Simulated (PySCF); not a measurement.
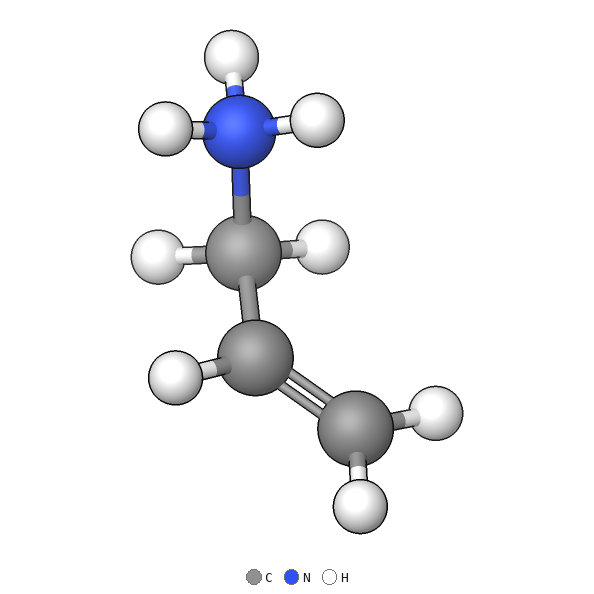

A ball-and-stick model of a molecule. Double and triple bonds are drawn as two and three sticks.

Charge +1, singlet. The computed structure is the end point of a PBE0-D3(BJ)/def2-SVP optimisation. No frequency run is at hand to confirm it as a minimum.

Describe the molecule.

Formula C3H8N(+). As SMILES it reads `C=CC[NH3+]`. It has no ring. Among its groups: alkene. This geometry has C1 symmetry. Coordination: 2 C trigonal planar; 1 C tetrahedral; 1 N tetrahedral.

More results for the same structure follow; atom numbers are the same in all pictures, views and colours differ.

## NMR shielding

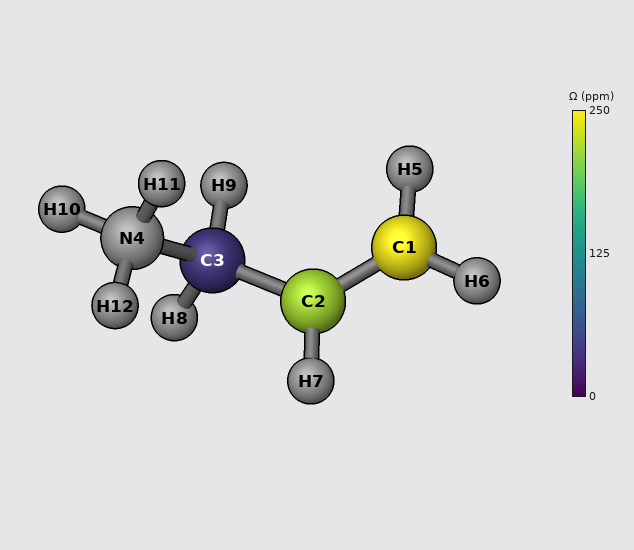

The C atoms are coloured by the span of their shielding tensor. No frequency run is at hand to confirm it as a minimum. Method: GIAO B97-2/pcSseg-2 NMR shielding, non-relativistic, gas phase (PySCF 2.14.0). Principal shieldings σ11 ≤ σ22 ≤ σ33, span Ω = σ33 − σ11, skew κ = 3(σiso − σ22)/Ω.

Which C atom has the most anisotropic shielding?

Answer. C1, with a span of 244 ppm.

Give the shielding tensors of the C atoms.

```
atom    σ11    σ22    σ33   σiso      Ω      κ
  C1  −87.5   33.8  156.9   34.4  244.5   0.01
  C2  −61.8   71.1  155.8   55.0  217.6  −0.22
  C3  109.0  133.0  150.0  130.6   41.0  −0.17
```

Shieldings and span in ppm.

## Levels of theory compared

No frequency run is at hand to confirm it as a minimum. Program: PySCF 2.14.0.

At this fixed geometry, give HOMO–LUMO gap (eV) at these levels: B3LYP/pcJ-1; B97-2/pcSseg-2; PBE0/pcSseg-1; ωB97X-D/def2-SVPD.

```
            level  HOMO–LUMO gap (eV)
      B3LYP/pcJ-1                6.82
   B97-2/pcSseg-2                6.92
    PBE0/pcSseg-1                7.38
ωB97X-D/def2-SVPD               11.04
```

## Polarisability

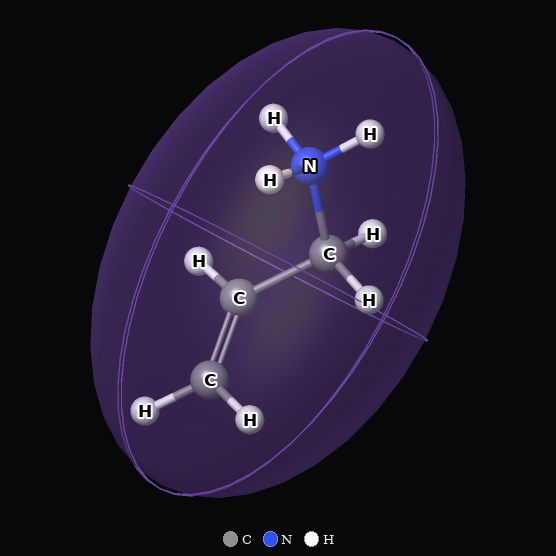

The ellipsoid shows the static dipole polarisability: its half-axes are proportional to the principal values. No frequency run is at hand to confirm it as a minimum. Level of theory: ωB97X-D/def2-SVPD (PySCF 2.14.0).

How large and how anisotropic is the polarisability?

Answer. Principal values 35.4, 38.7, 55.9 bohr³; mean 43.3 bohr³ (6.42 Å³); anisotropy 19.0 bohr³, so the longest axis is 1.58 times the shortest.

## Spin–spin coupling

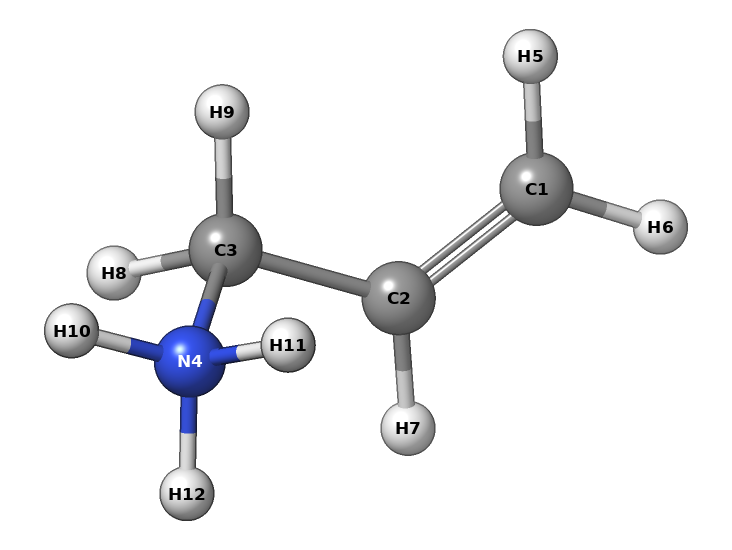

No frequency run is at hand to confirm it as a minimum. Method: B3LYP/pcJ-1 indirect spin-spin coupling, non-relativistic, gas phase (PySCF 2.14.0). Isotopes: 13C, 1H, 15N.

Give the spin–spin coupling constants of these pairs, with the number of bonds between them: C3/N4, N4/H12, N4/H10, N4/H11, C2/N4, N4/H9, C1/N4, N4/H7.

```tsv
pair	bonds apart	J (Hz)
C3, N4	1	−2.5
N4, H12	1	−78.4
N4, H10	1	−77.2
N4, H11	1	−78.8
C2, N4	2	1.3
N4, H9	2	−0.9
C1, N4	3	−3.2
N4, H7	3	−1.2
```

Wall times with 12 atoms in the input: PBE0/pcSseg-1 NMR shielding, 7 s; PBE0-D3(BJ)/def2-SVP geometry optimisation, 12 s; B3LYP/pcJ-1 indirect spin-spin coupling, 18 s; B97-2/pcSseg-2 NMR shielding, 24 s; TDDFT wB97X-D/def2-SVPD, 36 s. They ran on one thread (processor not recorded). The times give a sense of scale, and aren't a controlled comparison.
